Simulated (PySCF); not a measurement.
# H8S2Si3: what the fields show

```yaml
atoms:
  - { symbol: Si, position_ang: [2.4613, 0.4394, -0.1653] }
  - { symbol: S, position_ang: [1.0125, -0.7031, -1.2411] }
  - { symbol: Si, position_ang: [-0.6557, -0.8790, 0.1428] }
  - { symbol: Si, position_ang: [-1.7917, 1.1097, 0.5153] }
  - { symbol: S, position_ang: [-1.9453, -2.3293, -0.8001] }
  - { symbol: H, position_ang: [1.8387, 1.7092, 0.1878] }
  - { symbol: H, position_ang: [3.5516, 0.5647, -1.1130] }
  - { symbol: H, position_ang: [2.8236, -0.3068, 1.0320] }
  - { symbol: H, position_ang: [-0.0888, -1.5691, 1.3034] }
  - { symbol: H, position_ang: [-2.9272, 0.8574, 1.4004] }
  - { symbol: H, position_ang: [-2.2840, 1.7349, -0.7129] }
  - { symbol: H, position_ang: [-0.9016, 2.0681, 1.1785] }
  - { symbol: H, position_ang: [-1.0976, -2.6958, -1.7455] }
```

Geometry: GFN2-xTB.

The calculation used PySCF 2.14.0, wB97X-D/def2-SVPD, SCF density, gas phase.

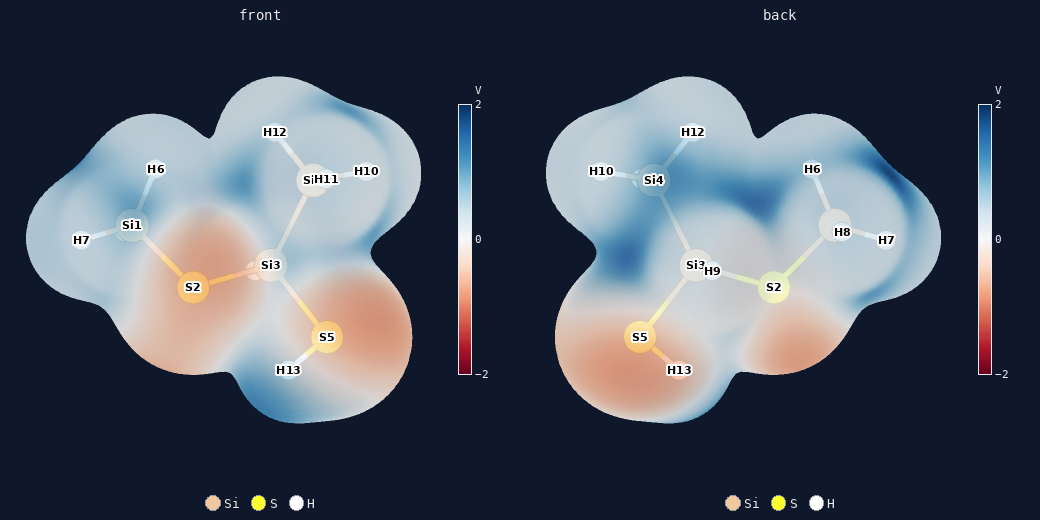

Figure 1. The molecular electrostatic potential painted on the density surface at 0.002 e/bohr³, seen from the front and from behind; the colour scale runs from red (negative) to blue (positive).

### Which sites attract a positive test charge, and which a negative one?

A positive charge is drawn to the negative regions and a negative charge to the positive ones. The most negative region (about −0.9 V) lies over S5, the most positive (about +1.8 V) over Si1.

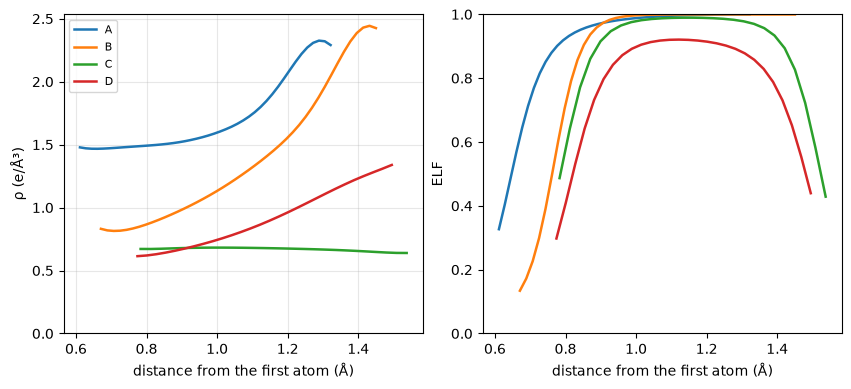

Figure 2. Total electron density and ELF along straight lines between neighbouring atoms. The curves leave out the atomic cores.

### Which curve belongs to which contact (Si–H, Si–S, Si–Si and S–H)? The first atom named is at distance zero.

Curve A: S–H (1.32 Å): ρ is about 1.5 e/Å³ halfway; the ELF climbs to about 1 towards the hydrogen, as it does in any bond to H. Curve B: Si–H (1.45 Å): ρ is about 0.82 e/Å³ halfway; the ELF climbs to about 1 towards the hydrogen. Curve C: Si–Si (2.32 Å): ρ is about 0.68 e/Å³ halfway; the ELF peaks at about 1 between the atoms; localised, covalent bonding. Curve D: Si–S (2.14 Å): ρ at the midpoint is about 0.81 e/Å³; the ELF peaks at about 0.90 between the atoms (localised, covalent bonding).

The TDDFT wB97X-D/def2-SVPD run behind this (13 atoms in its input) took 62 s (wall time) on one thread of Arm Neoverse N1, with a peak memory of 0.82 GiB. The host was shared, so the time is rough.
